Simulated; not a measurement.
## Run report: CH$_{5}$GaN, geometry relaxation

- system: CH$_{5}$GaN, multiplicity 2
- method: B3LYP/def2-SVP, UKS

Figures and captions count atoms from 1; the log counts them from 0 in places.

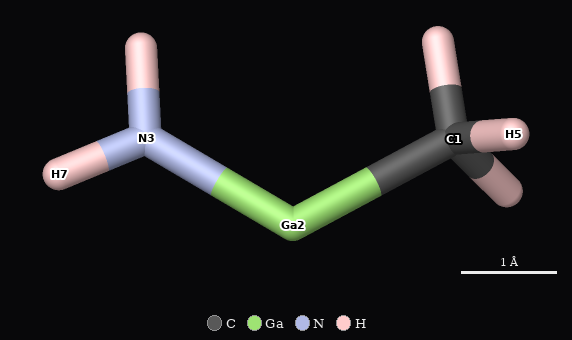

Figure 1. The input geometry (stick view, seen at a tilt; atoms are numbered from 1 in the order of the input). Sticks mark near contacts. Bond lengths as drawn: C–Ga 1.96 Å, C–H 1.09 Å, Ga–N 1.82 Å and H–N 1.01 Å.

**Input**
```yaml
crystal:
  periodic: [false, false, false]
  atoms:
    - {symbol: C, position_ang: [-0.279100, 0.944700, -1.124800]}
    - {symbol: Ga, position_ang: [0.513400, -0.531900, -0.104400]}
    - {symbol: "N", position_ang: [-0.068200, -0.807600, 1.596800]}
    - {symbol: H, position_ang: [-0.756000, 0.568300, -2.033100]}
    - {symbol: H, position_ang: [0.493400, 1.652200, -1.435600]}
    - {symbol: H, position_ang: [-1.026300, 1.483500, -0.540100]}
    - {symbol: H, position_ang: [0.276500, -1.536600, 2.197700]}
    - {symbol: H, position_ang: [-0.771600, -0.251300, 2.052200]}
basis:
  gaussian:
    orbitals: def2-SVP
magnetization:
  spin_polarized: true
  initial_magnetization: 1
hamiltonian:
  xc: {name: B3LYP}
relax: {}
```

Run on 1 thread of Intel Xeon @ 2.50GHz (Skylake/Cascade Lake), 128 GiB of memory available, shared host.

Launch command:
```bash
dft run run.yaml --threads 1 --pin off --max-ram 3480MiB --events-out events.jsonl --progress --plain --runs-dir runs
```

**Output**
```
The last accepted step is kept in runs//last_step.txt (removed where the run ends without a failure and the disk answers)
Functional definition: B3LYP
  name "B3LYP"
  parameter a0 = 0.2
  parameter ax = 0.72
  parameter ac = 0.81
  exchange = (1 - a0 - ax)*slater_x + ax*b88_x + a0*exact_x
  correlation = (1 - ac)*vwn_rpa_c + ac*lyp_c
933 factors; integrals over basis functions are off by at most 2.4e-4 eV
mean field evaluation 1: about -54965.7030 eV, gradient 5.5e1 eV
mean field evaluation 2: about -54930.8779 eV, gradient 9.1e1 eV
mean field evaluation 4: about -54978.5061 eV, gradient 8.0e0 eV
mean field evaluation 8: about -54978.8343 eV, gradient 1.2e-1 eV
mean field evaluation 16: about -54978.8344 eV, gradient 5.8e-5 eV
mean field -54978.83435318 eV, -2020.4348964870 hartree, gradient 5.8e-5 eV, S^2 0.751984; 0 other end points of the search recorded, 0 dependent functions left out
the calculation of the forces begins
reference -54978.83457708 eV, -2020.4349047151 hartree; 25, 24 occupied and 60, 61 virtual orbitals, 933 factors
relax step   1: F+E_penalty+E_count = -54978.83435318 eV  Δ(F+E_penalty+E_count) = +0.000e0 eV  max|allowed force component| = 4.415e-1 eV/Å  Δτ_max = 0.0000 Å  (28 SCF iters, accepted)
these checks for a lower state are left out or cut short: starts, cluster_reference, orbital_swaps, neighbouring_geometries, increment
933 factors; integrals over basis functions are off by at most 2.5e-4 eV
mean field -54978.86512404 eV, -2020.4360272953 hartree, gradient 4.6e-5 eV, S^2 0.752184; 0 other end points of the search recorded, 0 dependent functions left out
the calculation of the forces begins
reference -54978.86534897 eV, -2020.4360355612 hartree; 25, 24 occupied and 60, 61 virtual orbitals, 933 factors
relax step   2: F+E_penalty+E_count = -54978.86512404 eV  Δ(F+E_penalty+E_count) = -3.077e-2 eV  max|allowed force component| = 2.491e-1 eV/Å  Δτ_max = 0.0230 Å  (31 SCF iters, accepted)
these checks for a lower state are left out or cut short: starts, cluster_reference, orbital_swaps, neighbouring_geometries, increment
933 factors; integrals over basis functions are off by at most 2.5e-4 eV
mean field -54978.87240221 eV, -2020.4362947632 hartree, gradient 4.4e-5 eV, S^2 0.752417; 0 other end points of the search recorded, 0 dependent functions left out
the calculation of the forces begins
reference -54978.87262754 eV, -2020.4363030437 hartree; 25, 24 occupied and 60, 61 virtual orbitals, 933 factors
relax step   3: F+E_penalty+E_count = -54978.87240221 eV  Δ(F+E_penalty+E_count) = -7.278e-3 eV  max|allowed force component| = 5.248e-2 eV/Å  Δτ_max = 0.0234 Å  (31 SCF iters, accepted)
these checks for a lower state are left out or cut short: starts, cluster_reference, orbital_swaps, neighbouring_geometries, increment
933 factors; integrals over basis functions are off by at most 2.5e-4 eV
mean field evaluation 32: about -54978.8725 eV, gradient 2.2e-5 eV
mean field -54978.87253794 eV, -2020.4362997511 hartree, gradient 2.2e-5 eV, S^2 0.752445; 0 other end points of the search recorded, 0 dependent functions left out
the calculation of the forces begins
reference -54978.87276330 eV, -2020.4363080330 hartree; 25, 24 occupied and 60, 61 virtual orbitals, 933 factors
relax step   4: F+E_penalty+E_count = -54978.87253794 eV  Δ(F+E_penalty+E_count) = -1.357e-4 eV  max|allowed force component| = 9.058e-3 eV/Å  Δτ_max = 0.0070 Å  (27 SCF iters, accepted)
```

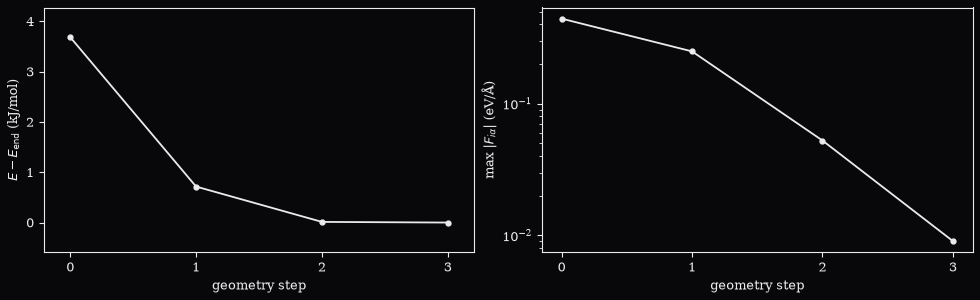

Figure 2. Progress of the relaxation, step by step (the first geometry is step 0 here and step 1 in the log).

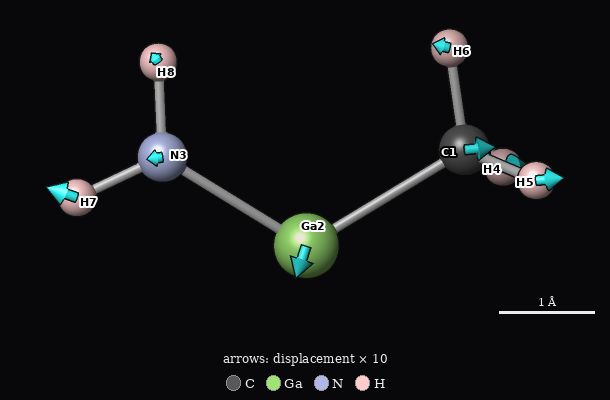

Figure 3. The starting structure with the displacements as teal arrows, magnified 10 times (ball-and-stick view, seen at a tilt). The two geometries are laid on each other by the best rigid fit. Ga2 moves most after the best rigid fit: 0.037 Å. By element the largest moves are Ga 0.037 Å, H 0.037 Å, C 0.035 Å, N 0.018 Å. Distances before and after: C1–Ga2 1.962 → 2.022 Å, Ga2–N3 1.819 → 1.842 Å, N3–H7 1.006 → 1.015 Å, C1–H4 1.093 → 1.101 Å. Among the angles that change: Ga2–C1–H6 111.7° → 109.2°. The energy falls by 3.68 kJ/mol in 3 geometry steps. The largest force component goes from 0.44 to 0.0091 eV/Å. (Atoms are counted from 1 in the order of the input.)

```
933 factors; integrals over basis functions are off by at most 2.5e-4 eV
mean field -54978.87253794 eV, -2020.4362997511 hartree, gradient 2.2e-5 eV, S^2 0.752445; 1 other end points of the search recorded, 0 dependent functions left out
the calculation of the forces begins
reference -54978.87276330 eV, -2020.4363080330 hartree; 25, 24 occupied and 60, 61 virtual orbitals, 933 factors
Total energy: -54978.87276330 eV, -2020.4363080330 hartree
Atom 0 at    -0.283258     0.964798    -1.152913 Å, force    -0.006793     0.009058    -0.000444 eV/Å
Atom 1 at     0.539065    -0.558657    -0.109149 Å, force     0.001332    -0.002273    -0.000767 eV/Å
Atom 2 at    -0.065367    -0.817839     1.611138 Å, force     0.002084     0.000648    -0.006815 eV/Å
Atom 3 at    -0.769849     0.576494    -2.060632 Å, force     0.003440     0.000083     0.007397 eV/Å
Atom 4 at     0.499338     1.678233    -1.452937 Å, force    -0.003876    -0.005704     0.003764 eV/Å
Atom 5 at    -1.029010     1.475810    -0.521957 Å, force     0.005707    -0.003451    -0.005627 eV/Å
Atom 6 at     0.269249    -1.548603     2.231422 Å, force    -0.003692     0.004430     0.001799 eV/Å
Atom 7 at    -0.778067    -0.248936     2.063728 Å, force     0.001798    -0.002791     0.000692 eV/Å
Dipole moment:    -0.120385     0.055888     0.148107 e Å
```

**Trajectory as extended XYZ (Å, eV, eV/Å), 4 frames, from step=1 to step=4**
```
8
Properties=species:S:1:pos:R:3:forces:R:3 step=1 energy=-54978.83435
C    -0.2791    0.9447   -1.1248   -0.1357   0.3578  -0.3720
Ga    0.5134   -0.5319   -0.1044    0.4231  -0.4415  -0.0801
N    -0.0682   -0.8076    1.5968    0.1079  -0.0734  -0.0916
H    -0.7560    0.5683   -2.0331   -0.1191  -0.1509  -0.2414
H     0.4934    1.6522   -1.4356    0.2513   0.1710  -0.0655
H    -1.0263    1.4835   -0.5401   -0.2654   0.1454   0.2919
H     0.2765   -1.5366    2.1977    0.1225  -0.2980   0.2831
H    -0.7716   -0.2513    2.0522   -0.3847   0.2895   0.2756
8
Properties=species:S:1:pos:R:3:forces:R:3 step=2 energy=-54978.86512
C    -0.2808    0.9561   -1.1421   -0.1223   0.2491  -0.1978
Ga    0.5215   -0.5416   -0.1035    0.2162  -0.2250  -0.0428
N    -0.0663   -0.8159    1.6088   -0.0106  -0.0100   0.0398
H    -0.7620    0.5725   -2.0530   -0.0236  -0.0515  -0.0395
H     0.4992    1.6670   -1.4496    0.0649   0.0255   0.0025
H    -1.0305    1.4858   -0.5359   -0.0542   0.0206   0.0764
H     0.2773   -1.5490    2.2171    0.0178  -0.0639   0.0791
H    -0.7763   -0.2537    2.0670   -0.0881   0.0554   0.0825
8
Properties=species:S:1:pos:R:3:forces:R:3 step=3 energy=-54978.87240
C    -0.2833    0.9640   -1.1510   -0.0306   0.0525  -0.0321
Ga    0.5376   -0.5579   -0.1084    0.0070  -0.0088   0.0026
N    -0.0657   -0.8185    1.6113   -0.0002  -0.0012   0.0034
H    -0.7689    0.5756   -2.0597    0.0094   0.0001   0.0153
H     0.5001    1.6764   -1.4527   -0.0074  -0.0149   0.0074
H    -1.0309    1.4812   -0.5260    0.0239  -0.0254  -0.0040
H     0.2719   -1.5489    2.2304   -0.0090   0.0061   0.0066
H    -0.7787   -0.2505    2.0647    0.0071  -0.0083   0.0007
8
Properties=species:S:1:pos:R:3:forces:R:3 step=4 energy=-54978.87254
C    -0.2833    0.9648   -1.1529   -0.0068   0.0091  -0.0004
Ga    0.5391   -0.5587   -0.1091    0.0013  -0.0023  -0.0008
N    -0.0654   -0.8178    1.6111    0.0021   0.0006  -0.0068
H    -0.7698    0.5765   -2.0606    0.0034   0.0001   0.0074
H     0.4993    1.6782   -1.4529   -0.0039  -0.0057   0.0038
H    -1.0290    1.4758   -0.5220    0.0057  -0.0035  -0.0056
H     0.2692   -1.5486    2.2314   -0.0037   0.0044   0.0018
H    -0.7781   -0.2489    2.0637    0.0018  -0.0028   0.0007
```

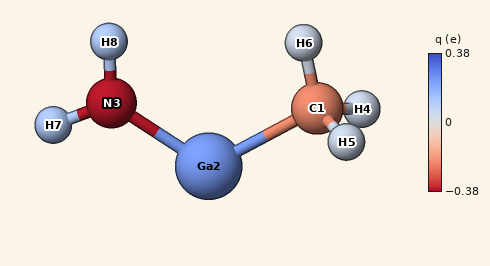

Figure 4. Mulliken charges, as the colour of each atom (ball-and-stick view, seen at a tilt; atoms are numbered from 1 in the order of the input). By element: C −0.21, Ga +0.23, N −0.36 and H +0.04 to +0.12 e.

**Results in brief**

```tsv
quantity	value
outcome	converged
total energy	−2020.436308 hartree
basis functions	85
largest force	0.011 eV/Å
⟨S²⟩	0.752
SCF solution under orbital rotations	stable
dipole moment	0.96 D
wall time	27 s
peak memory	0.25 GiB
```
